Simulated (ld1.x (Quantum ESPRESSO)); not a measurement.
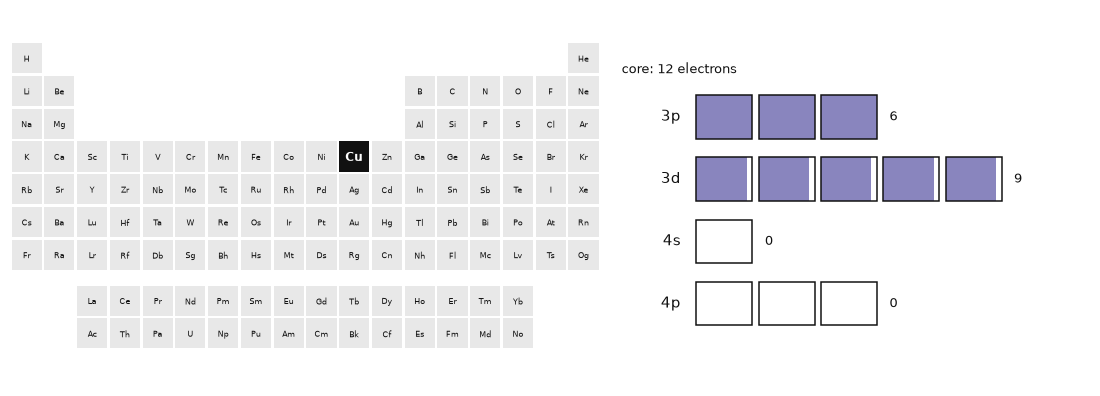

**Figure 1.** Left, the place of copper in the periodic table; right, the valence shells of the reference configuration: a box for each of the 2l + 1 orbitals, shaded by the share of the shell that is filled, with the electron count at the right.

**Pseudopotential generation: Cu (part 1 of 2)**

Copper (Cu, Z = 29), core [Ne] 3s2, reference valence 3p6 3d9 4s0 4p0 (an ion of charge +2), valence charge 17. Computed at this level: TM potential, PBE, scalar-relativistic, made with ld1.x (Quantum ESPRESSO) 7.5.

Input:
```
 &input
   title='Cu', zed=29., rel=1, dft='PBE', iswitch=3,
   config='[Ar] 3d9 4s0 4p0',
   nld=3, rlderiv=2.25, eminld=-9.0, emaxld=5.0, deld=0.04
 /
 &inputp
   pseudotype=2, tm=.true., lloc=2,
   nlcc=.false.,
   file_pseudopw='Cu.UPF', file_wfcaegen='ae.wfc', file_wfcncgen='nc.wfc', file_beta='beta', file_chi='chi'
 /
3
4S  1  0   0.00   0.00  2.05  2.05  0.0
3P  2  1   6.00   0.00  0.65  0.65  0.0
3D  3  2   9.00   0.00  0.80  0.80  0.0
 &test
   configts(1)='3p6 3d9 4s0 4p0'
 /
```

Input of the test run:
```
 &input
   title='Cu', zed=29., rel=1, dft='PBE', iswitch=2,
   config='[Ar] 3d9 4s0 4p0'
 /
 &test
   file_pseudo='Cu.UPF', nconf=8,
   configts(1)='3p6 3d9 4s0 4p0',
   configts(2)='3p6 3d10 4s1 4p0',
   configts(3)='3p6 3d10 4s0 4p0',
   configts(4)='3p6 3d8 4s0 4p0',
   configts(5)='3p6 3d7 4s0 4p0',
   configts(6)='3p6 3d9 4s1 4p1',
   configts(7)='3p6 3d9 4s1 4p0',
   configts(8)='3p6 3d10 4s0.5 4p0'
 /
```

Hardware: 1 CPU thread, shared host.

Command:
```bash
ld1.x < Cu.in > Cu.out
```

Log:
```
     Program LD1 v.7.5
     --------------------------- All-electron run ----------------------------

     Cu
     scalar relativistic calculation

     atomic number is 29.00
     dft =PBE   lsd =0 sic =0 latt =0  beta=0.20 tr2=1.0E-14
     Exchange-correlation= PBE
                           (   1   4   3   4   0   0   0)
     mesh =1199 r(mesh) = 100.25372 a.u. xmin = -7.00 dx = 0.01250
     1 Ry =  13.60569312 eV, c = 137.03599908

     n l     nl                  e(Ry)          e(Ha)          e(eV)
     1 0     1S 1( 2.00)      -652.4351      -326.2176     -8876.8323
     2 0     2S 1( 2.00)       -79.9819       -39.9910     -1088.2094
     2 1     2P 1( 6.00)       -69.2869       -34.6434      -942.6960
     3 0     3S 1( 2.00)       -10.3108        -5.1554      -140.2860
     3 1     3P 1( 6.00)        -7.1749        -3.5874       -97.6191
     3 2     3D 1( 9.00)        -2.1776        -1.0888       -29.6281
     4 0     4S 1( 0.00)        -1.6424        -0.8212       -22.3464
     4 1     4P 1( 0.00)        -1.1282        -0.5641       -15.3494

     final scf error:  9.6E-15 reached in  32 iterations

     Etot =   -3307.534761 Ry,   -1653.767381 Ha,  -45001.302955 eV

     Ekin =    3356.847454 Ry,    1678.423727 Ha,   45672.236322 eV
     Encl =   -7914.362441 Ry,   -3957.181221 Ha, -107680.386643 eV
     Eh   =    1383.727841 Ry,     691.863921 Ha,   18826.576377 eV
     Exc  =    -133.747615 Ry,     -66.873808 Ha,   -1819.729011 eV

     normalization and overlap integrals

     s(1S/1S) =  1.000000  <r> =   0.0521  <r2> =    0.0037  r(max) =   0.0341
     s(2S/2S) =  1.000000  <r> =   0.2352  <r2> =    0.0653  r(max) =   0.1960
     s(2P/2P) =  1.000000  <r> =   0.2064  <r2> =    0.0523  r(max) =   0.1585
     s(3S/3S) =  1.000000  <r> =   0.7099  <r2> =    0.5824  r(max) =   0.6112
     s(3P/3P) =  1.000000  <r> =   0.7450  <r2> =    0.6554  r(max) =   0.6189
     s(3D/3D) =  1.000000  <r> =   0.9223  <r2> =    1.1163  r(max) =   0.5961
     s(4S/4S) =  1.000000  <r> =   2.2809  <r2> =    5.9155  r(max) =   1.9546
     s(4P/4P) =  1.000000  <r> =   2.7593  <r2> =    8.6928  r(max) =   2.3577

     ------------------------ End of All-electron run ------------------------

     --------------------- Generating NC pseudopotential ---------------------

      Generating local pot.: lloc=2, matching radius rcloc =   0.8000

      Wfc   4S  rcut= 2.029  Using Troullier-Martins method

      Wfc   3P  rcut= 0.643  Using Troullier-Martins method

     ------------------- End of pseudopotential generation -------------------

     --------------------------- All-electron run ----------------------------

     Cu
     scalar relativistic calculation

     atomic number is 29.00
     dft =PBE   lsd =0 sic =0 latt =0  beta=0.20 tr2=1.0E-14
     Exchange-correlation= PBE
                           (   1   4   3   4   0   0   0)
     mesh =1199 r(mesh) = 100.25372 a.u. xmin = -7.00 dx = 0.01250
     1 Ry =  13.60569312 eV, c = 137.03599908

     n l     nl                  e(Ry)          e(Ha)          e(eV)
     1 0     1S 1( 2.00)      -652.4351      -326.2176     -8876.8323
     2 0     2S 1( 2.00)       -79.9819       -39.9910     -1088.2094
     2 1     2P 1( 6.00)       -69.2869       -34.6434      -942.6960
     3 0     3S 1( 2.00)       -10.3108        -5.1554      -140.2860
     3 1     3P 1( 6.00)        -7.1749        -3.5874       -97.6191
     3 2     3D 1( 9.00)        -2.1776        -1.0888       -29.6281
     4 0     4S 1( 0.00)        -1.6424        -0.8212       -22.3464
     4 1     4P 1( 0.00)        -1.1282        -0.5641       -15.3494

     final scf error:  9.6E-15 reached in  32 iterations

     Etot =   -3307.534761 Ry,   -1653.767381 Ha,  -45001.302955 eV

     Ekin =    3356.847454 Ry,    1678.423727 Ha,   45672.236322 eV
     Encl =   -7914.362441 Ry,   -3957.181221 Ha, -107680.386643 eV
     Eh   =    1383.727841 Ry,     691.863921 Ha,   18826.576377 eV
     Exc  =    -133.747615 Ry,     -66.873808 Ha,   -1819.729011 eV

     normalization and overlap integrals

     s(1S/1S) =  1.000000  <r> =   0.0521  <r2> =    0.0037  r(max) =   0.0341
     s(2S/2S) =  1.000000  <r> =   0.2352  <r2> =    0.0653  r(max) =   0.1960
     s(2P/2P) =  1.000000  <r> =   0.2064  <r2> =    0.0523  r(max) =   0.1585
     s(3S/3S) =  1.000000  <r> =   0.7099  <r2> =    0.5824  r(max) =   0.6112
     s(3P/3P) =  1.000000  <r> =   0.7450  <r2> =    0.6554  r(max) =   0.6189
     s(3D/3D) =  1.000000  <r> =   0.9223  <r2> =    1.1163  r(max) =   0.5961
     s(4S/4S) =  1.000000  <r> =   2.2809  <r2> =    5.9155  r(max) =   1.9546
     s(4P/4P) =  1.000000  <r> =   2.7593  <r2> =    8.6928  r(max) =   2.3577

     ------------------------ End of All-electron run ------------------------

     Computing logarithmic derivative in   2.25686
     Computing logarithmic derivative in   2.25686
     Computing the partial wave expansion
     R is outside the sphere for l=    0 j= 0.00
     R is outside the sphere for l=    1 j= 0.00
       no projector for channel:   2

     ---------------------- Testing the pseudopotential ----------------------

     Cu
     scalar relativistic calculation

     atomic number is 29.00   valence charge is 17.00
     dft =PBE   lsd =0 sic =0 latt =0  beta=0.20 tr2=1.0E-14
     mesh =1199 r(mesh) = 100.25372 xmin = -7.00 dx = 0.01250

     n l     nl             e AE (Ry)        e PS (Ry)    De AE-PS (Ry)
     2 1     3P   1( 6.00)       -7.17487       -7.17508        0.00021
     3 2     3D   1( 9.00)       -2.17762       -2.17758       -0.00004
     1 0     4S   1( 0.00)       -1.64243       -1.64243        0.00000
     3 1     4P   1( 0.00)       -1.12816       -1.12850        0.00034

     eps = 6.3E-15  iter = 19

     Etot =   -3307.534761 Ry,   -1653.767381 Ha,  -45001.302955 eV
     Etotps =  -297.030205 Ry,    -148.515102 Ha,   -4041.301816 eV

     Ekin =     232.055162 Ry,     116.027581 Ha,    3157.271321 eV
     Encl =    -778.114356 Ry,    -389.057178 Ha,  -10586.785148 eV
     Ehrt =     243.574691 Ry,     121.787345 Ha,    3314.002492 eV
     Ecxc =     -30.394680 Ry,     -15.197340 Ha,    -413.540686 eV
     Epseu=      35.848979 Ry,      17.924489 Ha,     487.750206 eV

     ---------------------- End of pseudopotential test ----------------------
```

Output of the test run (extracts):
```
     ---------------------- Testing the pseudopotential ----------------------

     Cu
     scalar relativistic calculation

     atomic number is 29.00   valence charge is 17.00
     dft =PBE   lsd =0 sic =0 latt =0  beta=0.20 tr2=1.0E-14
     mesh =1199 r(mesh) = 100.25372 xmin = -7.00 dx = 0.01250

     n l     nl             e AE (Ry)        e PS (Ry)    De AE-PS (Ry)
     2 1     3P   1( 6.00)       -7.17487       -7.17508        0.00021
     3 2     3D   1( 9.00)       -2.17762       -2.17758       -0.00004
     1 0     4S   1( 0.00)       -1.64243       -1.64243        0.00000
     3 1     4P   1( 0.00)       -1.12816       -1.12850        0.00034

     eps = 7.1E-15  iter = 19

     Etot =   -3307.534761 Ry,   -1653.767381 Ha,  -45001.302955 eV
     Etotps =  -297.030205 Ry,    -148.515102 Ha,   -4041.301817 eV

     Ekin =     232.055162 Ry,     116.027581 Ha,    3157.271319 eV
     Encl =    -778.114356 Ry,    -389.057178 Ha,  -10586.785148 eV
     Ehrt =     243.574691 Ry,     121.787345 Ha,    3314.002492 eV
     Ecxc =     -30.394680 Ry,     -15.197340 Ha,    -413.540686 eV
     Epseu=      35.848979 Ry,      17.924489 Ha,     487.750205 eV

     ---------------------- End of pseudopotential test ----------------------

     ---------------------- Testing the pseudopotential ----------------------

     Cu
     scalar relativistic calculation

     atomic number is 29.00   valence charge is 17.00
     dft =PBE   lsd =0 sic =0 latt =0  beta=0.20 tr2=1.0E-14
     mesh =1199 r(mesh) = 100.25372 xmin = -7.00 dx = 0.01250

     n l     nl             e AE (Ry)        e PS (Ry)    De AE-PS (Ry)
     2 1     3P   1( 6.00)       -5.30241       -5.30474        0.00233
     3 2     3D   1(10.00)       -0.37027       -0.37209        0.00182
     1 0     4S   1( 1.00)       -0.33878       -0.34165        0.00287
     3 1     4P   1( 0.00)       -0.05121       -0.05091       -0.00030

     eps = 1.5E-11  iter =201

     Etot =   -3309.701531 Ry,   -1654.850765 Ha,  -45030.783357 eV
     Etotps =  -299.201015 Ry,    -149.600508 Ha,   -4070.837198 eV
     dEtot_ae =      -2.166770 Ry
     dEtot_ps =      -2.170810 Ry,   Delta E=       0.004041 Ry

     Ekin =     233.806773 Ry,     116.903387 Ha,    3181.103210 eV
     Encl =    -810.092601 Ry,    -405.046300 Ha,  -11021.871327 eV
     Ehrt =     272.905829 Ry,     136.452914 Ha,    3713.072958 eV
     Ecxc =     -31.700084 Ry,     -15.850042 Ha,    -431.301611 eV
     Epseu=      35.879067 Ry,      17.939533 Ha,     488.159573 eV

     ---------------------- End of pseudopotential test ----------------------

     ---------------------- Testing the pseudopotential ----------------------

     Cu
     scalar relativistic calculation

     atomic number is 29.00   valence charge is 17.00
     dft =PBE   lsd =0 sic =0 latt =0  beta=0.20 tr2=1.0E-14
     mesh =1199 r(mesh) = 100.25372 xmin = -7.00 dx = 0.01250

     n l     nl             e AE (Ry)        e PS (Ry)    De AE-PS (Ry)
     2 1     3P   1( 6.00)       -5.93825       -5.93725       -0.00100
     3 2     3D   1(10.00)       -1.00387       -1.00393        0.00006
     1 0     4S   1( 0.00)       -0.87409       -0.87925        0.00516  !
     3 1     4P   1( 0.00)       -0.48142       -0.48202        0.00060

     eps = 4.9E-15  iter = 19

     Etot =   -3309.102669 Ry,   -1654.551334 Ha,  -45022.635421 eV
     Etotps =  -298.598066 Ry,    -149.299033 Ha,   -4062.633656 eV
     dEtot_ae =      -1.567907 Ry
     dEtot_ps =      -1.567861 Ry,   Delta E=      -0.000046 Ry

     Ekin =     235.090174 Ry,     117.545087 Ha,    3198.564764 eV
     Encl =    -800.095718 Ry,    -400.047859 Ha,  -10885.856808 eV
     Ehrt =     262.446678 Ry,     131.223339 Ha,    3570.768967 eV
     Ecxc =     -31.415765 Ry,     -15.707882 Ha,    -427.433257 eV
     Epseu=      35.376564 Ry,      17.688282 Ha,     481.322678 eV

     ---------------------- End of pseudopotential test ----------------------

     ---------------------- Testing the pseudopotential ----------------------

     Cu
     scalar relativistic calculation

     atomic number is 29.00   valence charge is 17.00
     dft =PBE   lsd =0 sic =0 latt =0  beta=0.20 tr2=1.0E-14
     mesh =1199 r(mesh) = 100.25372 xmin = -7.00 dx = 0.01250

     n l     nl             e AE (Ry)        e PS (Ry)    De AE-PS (Ry)
     2 1     3P   1( 6.00)       -8.65850       -8.66366        0.00516  !
     3 2     3D   1( 8.00)       -3.59499       -3.59774        0.00275
     1 0     4S   1( 0.00)       -2.53770       -2.88260        0.34490  !
     3 1     4P   1( 0.00)       -1.91536       -1.91544        0.00008

     eps = 9.1E-15  iter = 25

     Etot =   -3304.666857 Ry,   -1652.333428 Ha,  -44962.283127 eV
     Etotps =  -294.161055 Ry,    -147.080528 Ha,   -4002.265045 eV
     dEtot_ae =       2.867905 Ry
     dEtot_ps =       2.869150 Ry,   Delta E=      -0.001245 Ry

     Ekin =     226.477518 Ry,     113.238759 Ha,    3081.383616 eV
     Encl =    -750.456416 Ry,    -375.228208 Ha,  -10210.479703 eV
     Ehrt =     222.172836 Ry,     111.086418 Ha,    3022.815427 eV
     Ecxc =     -29.055064 Ry,     -14.527532 Ha,    -395.314284 eV
     Epseu=      36.700071 Ry,      18.350035 Ha,     499.329900 eV

     ---------------------- End of pseudopotential test ----------------------

     ---------------------- Testing the pseudopotential ----------------------

     Cu
     scalar relativistic calculation

     atomic number is 29.00   valence charge is 17.00
     dft =PBE   lsd =0 sic =0 latt =0  beta=0.20 tr2=1.0E-14
     mesh =1199 r(mesh) = 100.25372 xmin = -7.00 dx = 0.01250

     n l     nl             e AE (Ry)        e PS (Ry)    De AE-PS (Ry)
     2 1     3P   1( 6.00)      -10.33679      -10.35176        0.01497  !
     3 2     3D   1( 7.00)       -5.21378       -5.22354        0.00975  !
     1 0     4S   1( 0.00)       -3.53893       -3.53893        0.00000
     3 1     4P   1( 0.00)       -2.81949       -2.82017        0.00068

     eps = 4.1E-15  iter = 16

     Etot =   -3300.278327 Ry,   -1650.139164 Ha,  -44902.574139 eV
     Etotps =  -289.766303 Ry,    -144.883151 Ha,   -3942.471391 eV
     dEtot_ae =       7.256434 Ry
     dEtot_ps =       7.263902 Ry,   Delta E=      -0.007468 Ry

     Ekin =     218.189590 Ry,     109.094795 Ha,    2968.620602 eV
     Encl =    -717.779933 Ry,    -358.889966 Ha,   -9765.893494 eV
     Ehrt =     199.368211 Ry,      99.684106 Ha,    2712.542699 eV
     Ecxc =     -27.452963 Ry,     -13.726482 Ha,    -373.516593 eV
     Epseu=      37.908792 Ry,      18.954396 Ha,     515.775395 eV

     ---------------------- End of pseudopotential test ----------------------
```

(Continued in part 2.) Outcome of the run: generated, with a ghost state.

Run time: the run behind this took 2.9 s on one thread (processor not recorded).
